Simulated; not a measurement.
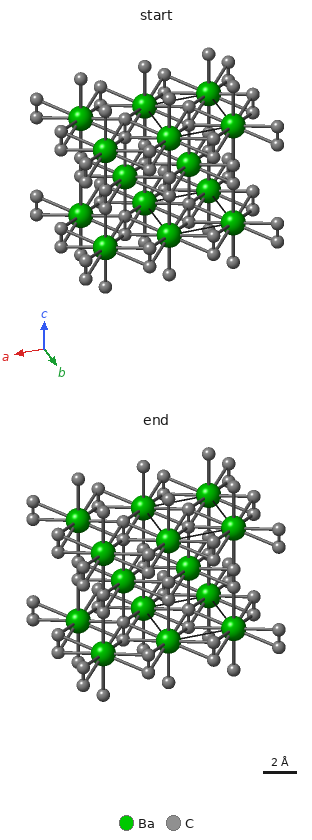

The structure of a crystal of BaC$_{2}$ (built on the CaC2 type) before (top) and after (bottom) a relaxation, at one scale.

The picture is a ball-and-stick view of the conventional cell (2 times the calculation's cell), repeated 2 × 1 × 1 with one cell outlined, seen from a free direction. Lengths and directions refer to the drawn axes.

Method: DFT PBEsol, scalar-relativistic, plane waves, PAW. Set-up: plane-wave cutoff 420 eV; k-point mesh 12 × 12 × 12; occupations gaussian; smearing width 0.05 eV; no spin polarisation; cell and atoms relaxed; force threshold 0.01 eV/Å; at most 60 steps.

Summarise the run.

The largest moves relative to the cell, 0.043 Å, are those of C atoms. Ba stays in place. Cell: a = b 4.227 → 4.313 Å (+2.0 %), c 6.933 → 7.170 Å (+3.4 %). Volume +7.6 %. Some distances before and after: Ba–C 2.815 → 2.954 Å, Ba–C 3.059 → 3.114 Å, C–C 1.303 → 1.262 Å. The space group stays I4/mmm (No. 139). The energy falls by 48.6 meV per atom in 5 accepted moves (7 points after the start). The largest force component goes from 3.2 to 0.0014 eV/Å. The pressure goes from 1.44 to 0.01 GPa. The SCF was repeated twice at an unchanged geometry on a basis and grid sized afresh for the cell, which shifted the energy by 2.2 meV per atom at most. Cost: 21 s on 4 threads of Arm Neoverse V1, with other jobs on the host, peak memory 0.51 GiB.
